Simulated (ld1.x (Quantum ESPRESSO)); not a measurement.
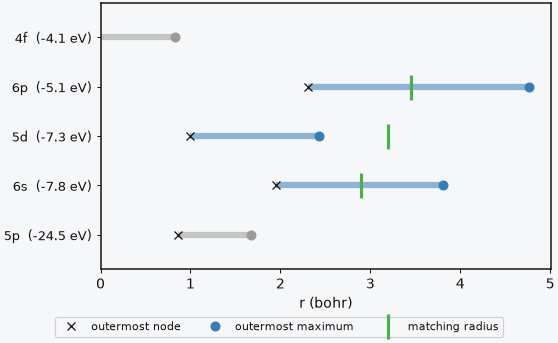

Outer shells of the all-electron reference atom: each bar runs from the outermost node (or the nucleus) to the outermost maximum of u(r); the tick is the radius chosen for the pseudo-wave. Shells without a tick have no pseudo-wave of their own. Levels, nodes and maxima are from ld1.x, scalar-relativistic.

- Radii against the shells: 6s: 2.90 bohr, between node and maximum; 5d: 3.20 bohr, outside the maximum; 6p: 3.45 bohr, between node and maximum.

# Pseudopotential generation: Ba (part 1 of 2)

Barium (Ba, Z = 56), core [Xe], reference valence 5d0 6s1 6p0 (an ion of charge +1), valence charge 2. Computed at this level: TM potential, LDA (PZ), fully relativistic, made with ld1.x (Quantum ESPRESSO) 7.5.

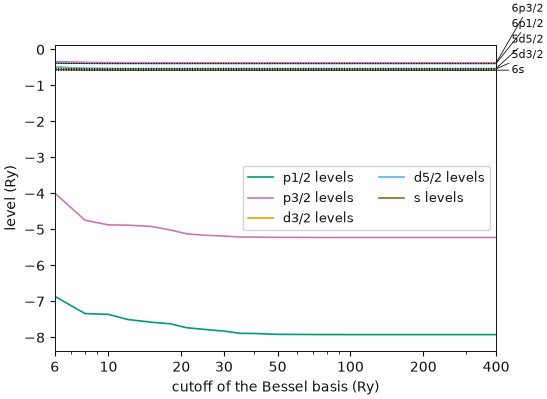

The pseudo-atom Hamiltonian at the reference potential is diagonalised in spherical Bessel functions (20 bohr box) up to the cutoff. Curves: the lowest levels of each channel that holds a bound state. Dotted lines: the all-electron valence levels.

- Ghost states: below the valence levels: p1/2 at -107.8 eV, p3/2 at -71.1 eV. A ghost is a state of the pseudo-atom that lies below a valence level of its channel, or is bound in a channel without one, and matches no all-electron valence level; bound levels above the valence ones can be real empty states. In Ry: p1/2 -7.92, p3/2 -5.22.
- Onset of the ghost: the lowest p1/2 curve lies clearly below the lowest valence level of its channel already at the lowest cutoff, 6 Ry, and ends at -7.92 Ry.
- All-electron valence levels: 6p1/2: -0.39 Ry; 6p3/2: -0.37 Ry; 5d3/2: -0.54 Ry; 5d5/2: -0.53 Ry; 6s: -0.57 Ry.

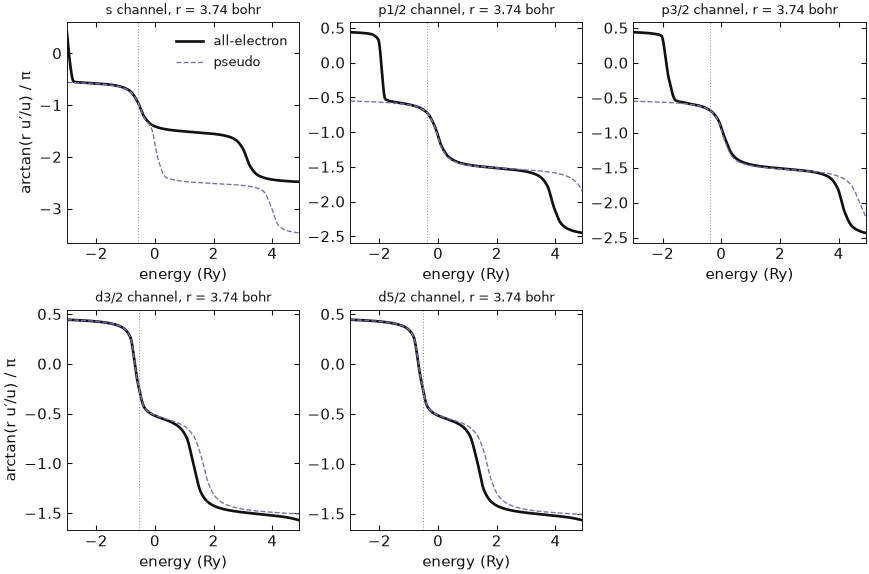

Unwrapped phase arctan(r u′/u) in units of π against energy, all-electron (solid) and pseudo (dashed); the pseudo phase is matched to the all-electron one at the reference energy. Here u = r R(r). A near-vertical step is a level narrower than the spacing of the points behind the curves. The dotted line marks the reference energy of the channel.

- Range over which the phases agree within 0.05 rad: s: between about -2.7 and -0.4 Ry; p1/2: between about -1.5 and -0.0 Ry; p3/2: between about -1.3 and -0.1 Ry; d3/2: up to about 0.6 Ry; d5/2: up to about 0.6 Ry.
- Ghost states: Going away from the reference energies, the phases part by more than π/2 in: s at about 0.1 Ry (above its reference energy, pseudo phase lower); s at about -2.9 Ry (below its reference energy, pseudo phase lower, at the 5s core level, which only the all-electron atom has); p1/2 at about 4.0 Ry (above its reference energy, pseudo phase higher); p1/2 at about -1.9 Ry (below its reference energy, pseudo phase lower, at the 5p core level, which only the all-electron atom has); p3/2 at about 4.3 Ry (above its reference energy, pseudo phase higher); p3/2 at about -1.9 Ry (below its reference energy, pseudo phase lower, at the 5p core level, which only the all-electron atom has). Such a step is either a state that only one of the two atoms has or an ordinary level shifted in energy. The separate test gives: ghost states below the valence levels: p1/2 at -107.8 eV, p3/2 at -71.1 eV. The bound ghosts lie below the range of the plot.

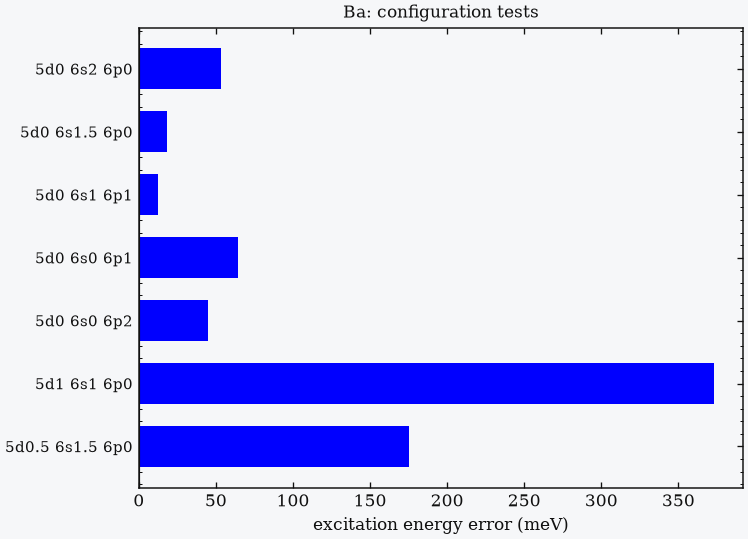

Errors, all-electron minus pseudo, of the energies of valence configurations relative to the unpolarised reference 5d0 6s1 6p0.

- Worst configuration: 5d1 6s1 6p0 (neutral): the error is +373 meV on an all-electron energy of -4.19 eV relative to the reference, or 8.9 %.
- Configurations within 10 meV and within 50 meV: 0 and 3 of 7. The potential isn't sound: its ghost test gives ghost states below the valence levels: p1/2 at -107.8 eV, p3/2 at -71.1 eV.

These pictures come from the run below.

Input file:
```
 &input
   title='Ba', zed=56., rel=2, dft='PZ', iswitch=3,
   config='[Xe] 5d0 6s1 6p0', rel_dist='average',
   nld=5, rlderiv=3.75, eminld=-3.0, emaxld=5.0, deld=0.02
 /
 &inputp
   pseudotype=2, tm=.true., lloc=0,
   nlcc=.false.,
   file_pseudopw='Ba.UPF', file_wfcaegen='ae.wfc', file_wfcncgen='nc.wfc', file_beta='beta', file_chi='chi'
 /
3
6P  2  1   0.00   0.00  3.45  3.45  0.0
5D  3  2   0.00   0.00  3.20  3.20  0.0
6S  1  0   1.00   0.00  2.90  2.90  0.0
 &test
   configts(1)='5d0 6s1 6p0'
 /
```

Input of the test run:
```
 &input
   title='Ba', zed=56., rel=2, dft='PZ', iswitch=2,
   config='[Xe] 5d0 6s1 6p0', rel_dist='average'
 /
 &test
   file_pseudo='Ba.UPF', nconf=8,
   configts(1)='5d0 6s1 6p0',
   configts(2)='5d0 6s2 6p0',
   configts(3)='5d0 6s1.5 6p0',
   configts(4)='5d0 6s1 6p1',
   configts(5)='5d0 6s0 6p1',
   configts(6)='5d0 6s0 6p2',
   configts(7)='5d1 6s1 6p0',
   configts(8)='5d0.5 6s1.5 6p0'
 /
```

Run as:
```bash
ld1.x < Ba.in > Ba.out
```

Log:
```
     Program LD1 v.7.5
     --------------------------- All-electron run ----------------------------

     Ba
     dirac relativistic calculation

     atomic number is 56.00
     dft =PZ   lsd =0 sic =0 latt =0  beta=0.20 tr2=1.0E-14
     Exchange-correlation= PZ
                           (   1   1   0   0   0   0   0)
     mesh =1251 r(mesh) =  99.44933 a.u. xmin = -7.00 dx = 0.01250
     1 Ry =  13.60569312 eV, c = 137.03599908

     n l j   nl                  e(Ry)          e(Ha)          e(eV)
     Spin orbit split results
     1 0 0.5 1S 1( 2.00)     -2733.8748     -1366.9374    -37196.2610
     2 0 0.5 2S 1( 2.00)      -432.3889      -216.1944     -5882.9506
     2 1 0.5 2P 1( 2.00)      -407.5061      -203.7531     -5544.4031
     2 1 1.5 2P 1( 4.00)      -379.4852      -189.7426     -5163.1594
     3 0 0.5 3S 1( 2.00)       -91.5745       -45.7873     -1245.9346
     3 1 0.5 3P 1( 2.00)       -81.1120       -40.5560     -1103.5853
     3 1 1.5 3P 1( 4.00)       -75.6986       -37.8493     -1029.9314
     4 0 0.5 4S 1( 2.00)       -18.2850        -9.1425      -248.7801
     4 1 0.5 4P 1( 2.00)       -14.4814        -7.2407      -197.0288
     4 1 1.5 4P 1( 4.00)       -13.3437        -6.6718      -181.5502
     3 2 1.5 3D 1( 4.00)       -57.2758       -28.6379      -779.2766
     3 2 2.5 3D 1( 6.00)       -56.1205       -28.0602      -763.5579
     5 0 0.5 5S 1( 2.00)        -2.9029        -1.4515       -39.4963
     5 1 0.5 5P 1( 2.00)        -1.9083        -0.9542       -25.9640
     5 1 1.5 5P 1( 4.00)        -1.7515        -0.8757       -23.8301
     4 2 1.5 4D 1( 4.00)        -7.1220        -3.5610       -96.9003
     4 2 2.5 4D 1( 6.00)        -6.9289        -3.4644       -94.2721
     5 2 1.5 5D 1( 0.00)        -0.5403        -0.2702        -7.3514
     5 2 2.5 5D 1( 0.00)        -0.5289        -0.2644        -7.1959
     6 0 0.5 6S 1( 1.00)        -0.5749        -0.2875        -7.8223
     6 1 0.5 6P 1( 0.00)        -0.3891        -0.1945        -5.2936
     6 1 1.5 6P 1( 0.00)        -0.3709        -0.1854        -5.0457
     Averaged results
     1 0     1S 1( 2.00)     -2733.8748     -1366.9374    -37196.2610
     2 0     2S 1( 2.00)      -432.3889      -216.1944     -5882.9506
     2 1     2P 1( 6.00)      -388.8255      -194.4128     -5290.2406
     3 0     3S 1( 2.00)       -91.5745       -45.7873     -1245.9346
     3 1     3P 1( 6.00)       -77.5030       -38.7515     -1054.4827
     4 0     4S 1( 2.00)       -18.2850        -9.1425      -248.7801
     4 1     4P 1( 6.00)       -13.7229        -6.8615      -186.7097
     3 2     3D 1(10.00)       -56.5826       -28.2913      -769.8454
     5 0     5S 1( 2.00)        -2.9029        -1.4515       -39.4963
     5 1     5P 1( 6.00)        -1.8038        -0.9019       -24.5414
     4 2     4D 1(10.00)        -7.0061        -3.5031       -95.3234
     5 2     5D 1( 0.00)        -0.5335        -0.2667        -7.2581
     6 0     6S 1( 1.00)        -0.5749        -0.2875        -7.8223
     6 1     6P 1( 0.00)        -0.3769        -0.1885        -5.1283

     final scf error:  4.1E-15 reached in  26 iterations

     Etot =  -16265.729161 Ry,   -8132.864581 Ha, -221306.519392 eV

     Ekin =   17360.630220 Ry,    8680.315110 Ha,  236203.407194 eV
     Encl =  -39548.225761 Ry,  -19774.112880 Ha, -538081.023257 eV
     Eh   =    6305.323577 Ry,    3152.661788 Ha,   85788.297624 eV
     Exc  =    -383.457197 Ry,    -191.728599 Ha,   -5217.200953 eV

     normalization and overlap integrals

     s(1S/1S) =  1.000000  <r> =   0.0256  <r2> =    0.0009  r(max) =   0.0164
     s(2S/2S) =  1.000000  <r> =   0.1094  <r2> =    0.0142  r(max) =   0.0930
     s(2P/2P) =  1.000000  <r> =   0.0920  <r2> =    0.0104  r(max) =   0.0715
     s(2P/2P) =  1.000000  <r> =   0.0980  <r2> =    0.0117  r(max) =   0.0761
     s(3S/3S) =  1.000000  <r> =   0.2920  <r2> =    0.0976  r(max) =   0.2657
     s(3P/3P) =  1.000000  <r> =   0.2818  <r2> =    0.0923  r(max) =   0.2528
     s(3P/3P) =  1.000000  <r> =   0.2938  <r2> =    0.1001  r(max) =   0.2657
     s(4S/4S) =  1.000000  <r> =   0.6742  <r2> =    0.5134  r(max) =   0.6217
     s(4P/4P) =  1.000000  <r> =   0.6970  <r2> =    0.5532  r(max) =   0.6374
     s(4P/4P) =  1.000000  <r> =   0.7247  <r2> =    0.5977  r(max) =   0.6618
     s(3D/3D) =  1.000000  <r> =   0.2645  <r2> =    0.0827  r(max) =   0.2122
     s(3D/3D) =  1.000000  <r> =   0.2683  <r2> =    0.0849  r(max) =   0.2175
     s(5S/5S) =  1.000000  <r> =   1.6339  <r2> =    3.0032  r(max) =   1.4728
     s(5P/5P) =  1.000000  <r> =   1.8541  <r2> =    3.9004  r(max) =   1.6277
     s(5P/5P) =  1.000000  <r> =   1.9396  <r2> =    4.2699  r(max) =   1.6899
     s(4D/4D) =  1.000000  <r> =   0.7952  <r2> =    0.7352  r(max) =   0.6870
     s(4D/4D) =  1.000000  <r> =   0.8053  <r2> =    0.7539  r(max) =   0.6957
     s(5D/5D) =  1.000000  <r> =   3.0708  <r2> =   11.0887  r(max) =   2.3980
     s(5D/5D) =  1.000000  <r> =   3.1212  <r2> =   11.4517  r(max) =   2.4282
     s(6S/6S) =  1.000000  <r> =   4.2722  <r2> =   20.4277  r(max) =   3.8082
     s(6P/6P) =  1.000000  <r> =   5.1774  <r2> =   30.0184  r(max) =   4.6513
     s(6P/6P) =  1.000000  <r> =   5.3596  <r2> =   32.1438  r(max) =   4.8290

     ------------------------ End of All-electron run ------------------------

     --------------------- Generating NC pseudopotential ---------------------

      Generating local pot.: lloc=0, matching radius rcloc =   2.9000

     Fully relativistic calculation: |psi|^2

     Wfc 6P LC norm =  0.99998011 SC norm =  0.00001963 missing  0.00000026

     Wfc 6P LC norm =  0.99998116 SC norm =  0.00001633 missing  0.00000251

     Wfc 5D LC norm =  0.99994838 SC norm =  0.00005159 missing  0.00000003

     Wfc 5D LC norm =  0.99995009 SC norm =  0.00004774 missing  0.00000217

      Wfc   6P  rcut= 3.489  Using Troullier-Martins method

      Wfc   6P  rcut= 3.489  Using Troullier-Martins method

      Wfc   5D  rcut= 3.237  Using Troullier-Martins method

      Wfc   5D  rcut= 3.237  Using Troullier-Martins method

     ------------------- End of pseudopotential generation -------------------

     --------------------------- All-electron run ----------------------------

     Ba
     dirac relativistic calculation

     atomic number is 56.00
     dft =PZ   lsd =0 sic =0 latt =0  beta=0.20 tr2=1.0E-14
     Exchange-correlation= PZ
                           (   1   1   0   0   0   0   0)
     mesh =1251 r(mesh) =  99.44933 a.u. xmin = -7.00 dx = 0.01250
     1 Ry =  13.60569312 eV, c = 137.03599908

     n l j   nl                  e(Ry)          e(Ha)          e(eV)
     Spin orbit split results
     1 0 0.5 1S 1( 2.00)     -2733.8748     -1366.9374    -37196.2610
     2 0 0.5 2S 1( 2.00)      -432.3889      -216.1944     -5882.9506
     2 1 0.5 2P 1( 2.00)      -407.5061      -203.7531     -5544.4031
     2 1 1.5 2P 1( 4.00)      -379.4852      -189.7426     -5163.1594
     3 0 0.5 3S 1( 2.00)       -91.5745       -45.7873     -1245.9346
     3 1 0.5 3P 1( 2.00)       -81.1120       -40.5560     -1103.5853
     3 1 1.5 3P 1( 4.00)       -75.6986       -37.8493     -1029.9314
     4 0 0.5 4S 1( 2.00)       -18.2850        -9.1425      -248.7801
     4 1 0.5 4P 1( 2.00)       -14.4814        -7.2407      -197.0288
     4 1 1.5 4P 1( 4.00)       -13.3437        -6.6718      -181.5502
     3 2 1.5 3D 1( 4.00)       -57.2758       -28.6379      -779.2766
     3 2 2.5 3D 1( 6.00)       -56.1205       -28.0602      -763.5579
     5 0 0.5 5S 1( 2.00)        -2.9029        -1.4515       -39.4963
     5 1 0.5 5P 1( 2.00)        -1.9083        -0.9542       -25.9640
     5 1 1.5 5P 1( 4.00)        -1.7515        -0.8757       -23.8301
     4 2 1.5 4D 1( 4.00)        -7.1220        -3.5610       -96.9003
     4 2 2.5 4D 1( 6.00)        -6.9289        -3.4644       -94.2721
     5 2 1.5 5D 1( 0.00)        -0.5403        -0.2702        -7.3514
     5 2 2.5 5D 1( 0.00)        -0.5289        -0.2644        -7.1959
     6 0 0.5 6S 1( 1.00)        -0.5749        -0.2875        -7.8223
     6 1 0.5 6P 1( 0.00)        -0.3891        -0.1945        -5.2936
     6 1 1.5 6P 1( 0.00)        -0.3709        -0.1854        -5.0457
     Averaged results
     1 0     1S 1( 2.00)     -2733.8748     -1366.9374    -37196.2610
     2 0     2S 1( 2.00)      -432.3889      -216.1944     -5882.9506
     2 1     2P 1( 6.00)      -388.8255      -194.4128     -5290.2406
     3 0     3S 1( 2.00)       -91.5745       -45.7873     -1245.9346
     3 1     3P 1( 6.00)       -77.5030       -38.7515     -1054.4827
     4 0     4S 1( 2.00)       -18.2850        -9.1425      -248.7801
     4 1     4P 1( 6.00)       -13.7229        -6.8615      -186.7097
     3 2     3D 1(10.00)       -56.5826       -28.2913      -769.8454
     5 0     5S 1( 2.00)        -2.9029        -1.4515       -39.4963
     5 1     5P 1( 6.00)        -1.8038        -0.9019       -24.5414
     4 2     4D 1(10.00)        -7.0061        -3.5031       -95.3234
     5 2     5D 1( 0.00)        -0.5335        -0.2667        -7.2581
     6 0     6S 1( 1.00)        -0.5749        -0.2875        -7.8223
     6 1     6P 1( 0.00)        -0.3769        -0.1885        -5.1283

     final scf error:  4.1E-15 reached in  26 iterations

     Etot =  -16265.729161 Ry,   -8132.864581 Ha, -221306.519392 eV

     Ekin =   17360.630220 Ry,    8680.315110 Ha,  236203.407194 eV
     Encl =  -39548.225761 Ry,  -19774.112880 Ha, -538081.023257 eV
     Eh   =    6305.323577 Ry,    3152.661788 Ha,   85788.297624 eV
     Exc  =    -383.457197 Ry,    -191.728599 Ha,   -5217.200953 eV

     normalization and overlap integrals

     s(1S/1S) =  1.000000  <r> =   0.0256  <r2> =    0.0009  r(max) =   0.0164
     s(2S/2S) =  1.000000  <r> =   0.1094  <r2> =    0.0142  r(max) =   0.0930
     s(2P/2P) =  1.000000  <r> =   0.0920  <r2> =    0.0104  r(max) =   0.0715
     s(2P/2P) =  1.000000  <r> =   0.0980  <r2> =    0.0117  r(max) =   0.0761
     s(3S/3S) =  1.000000  <r> =   0.2920  <r2> =    0.0976  r(max) =   0.2657
     s(3P/3P) =  1.000000  <r> =   0.2818  <r2> =    0.0923  r(max) =   0.2528
     s(3P/3P) =  1.000000  <r> =   0.2938  <r2> =    0.1001  r(max) =   0.2657
     s(4S/4S) =  1.000000  <r> =   0.6742  <r2> =    0.5134  r(max) =   0.6217
     s(4P/4P) =  1.000000  <r> =   0.6970  <r2> =    0.5532  r(max) =   0.6374
     s(4P/4P) =  1.000000  <r> =   0.7247  <r2> =    0.5977  r(max) =   0.6618
     s(3D/3D) =  1.000000  <r> =   0.2645  <r2> =    0.0827  r(max) =   0.2122
     s(3D/3D) =  1.000000  <r> =   0.2683  <r2> =    0.0849  r(max) =   0.2175
     s(5S/5S) =  1.000000  <r> =   1.6339  <r2> =    3.0032  r(max) =   1.4728
     s(5P/5P) =  1.000000  <r> =   1.8541  <r2> =    3.9004  r(max) =   1.6277
     s(5P/5P) =  1.000000  <r> =   1.9396  <r2> =    4.2699  r(max) =   1.6899
     s(4D/4D) =  1.000000  <r> =   0.7952  <r2> =    0.7352  r(max) =   0.6870
     s(4D/4D) =  1.000000  <r> =   0.8053  <r2> =    0.7539  r(max) =   0.6957
     s(5D/5D) =  1.000000  <r> =   3.0708  <r2> =   11.0887  r(max) =   2.3980
     s(5D/5D) =  1.000000  <r> =   3.1212  <r2> =   11.4517  r(max) =   2.4282
     s(6S/6S) =  1.000000  <r> =   4.2722  <r2> =   20.4277  r(max) =   3.8082
     s(6P/6P) =  1.000000  <r> =   5.1774  <r2> =   30.0184  r(max) =   4.6513
     s(6P/6P) =  1.000000  <r> =   5.3596  <r2> =   32.1438  r(max) =   4.8290

     ------------------------ End of All-electron run ------------------------

     Computing logarithmic derivative in   3.73750
     Computing logarithmic derivative in   3.73750
     Computing the partial wave expansion
       no projector for channel:   0
     R is outside the sphere for l=    1 j= 0.50
     R is outside the sphere for l=    1 j= 1.50
     R is outside the sphere for l=    2 j= 1.50
     R is outside the sphere for l=    2 j= 2.50

     ---------------------- Testing the pseudopotential ----------------------

     Ba
     dirac relativistic calculation

     atomic number is 56.00   valence charge is  2.00
     dft =PZ   lsd =0 sic =0 latt =0  beta=0.20 tr2=1.0E-14
     mesh =1251 r(mesh) =  99.44933 xmin = -7.00 dx = 0.01250

     n l  j  nl             e AE (Ry)       e PS (Ry)    De AE-PS (Ry)
     3 2 1.5 5D   1( 0.00)       -0.54032       -0.54032       -0.00000
     3 2 2.5 5D   1( 0.00)       -0.52889       -0.52889        0.00000
     1 0 0.5 6S   1( 1.00)       -0.57493       -0.57493       -0.00000
     2 1 0.5 6P   1( 0.00)       -0.38907       -0.38907       -0.00000
     2 1 1.5 6P   1( 0.00)       -0.37085       -0.37085       -0.00000

     eps = 1.1E-15  iter = 11

     Etot =  -16265.729161 Ry,   -8132.864581 Ha, -221306.519392 eV
     Etotps =    -0.725843 Ry,      -0.362921 Ha,      -9.875593 eV

     Ekin =       0.211460 Ry,       0.105730 Ha,       2.877060 eV
     Encl =      -0.949225 Ry,      -0.474613 Ha,     -12.914870 eV
     Ehrt =       0.210289 Ry,       0.105145 Ha,       2.861133 eV
     Ecxc =      -0.198367 Ry,      -0.099183 Ha,      -2.698916 eV

     ---------------------- End of pseudopotential test ----------------------
```

Output of the test run (extracts):
```
     ---------------------- Testing the pseudopotential ----------------------

     Ba
     dirac relativistic calculation

     atomic number is 56.00   valence charge is  2.00
     dft =PZ   lsd =0 sic =0 latt =0  beta=0.20 tr2=1.0E-14
     mesh =1251 r(mesh) =  99.44933 xmin = -7.00 dx = 0.01250

     n l  j  nl             e AE (Ry)       e PS (Ry)    De AE-PS (Ry)
     3 2 1.5 5D   1( 0.00)       -0.54032       -0.54032       -0.00000
     3 2 2.5 5D   1( 0.00)       -0.52889       -0.52889        0.00000
     1 0 0.5 6S   1( 1.00)       -0.57493       -0.57493       -0.00000
     2 1 0.5 6P   1( 0.00)       -0.38907       -0.38907       -0.00000
     2 1 1.5 6P   1( 0.00)       -0.37085       -0.37085       -0.00000

     eps = 1.1E-15  iter = 11

     Etot =  -16265.729161 Ry,   -8132.864581 Ha, -221306.519392 eV
     Etotps =    -0.725843 Ry,      -0.362921 Ha,      -9.875593 eV

     Ekin =       0.211460 Ry,       0.105730 Ha,       2.877060 eV
     Encl =      -0.949225 Ry,      -0.474613 Ha,     -12.914870 eV
     Ehrt =       0.210289 Ry,       0.105145 Ha,       2.861133 eV
     Ecxc =      -0.198367 Ry,      -0.099183 Ha,      -2.698916 eV

     ---------------------- End of pseudopotential test ----------------------
```

(Continued in part 2.) Outcome of the run: generated, with a ghost state.

Timing: the calculation behind this took 2 s of wall time on one thread (processor not recorded).
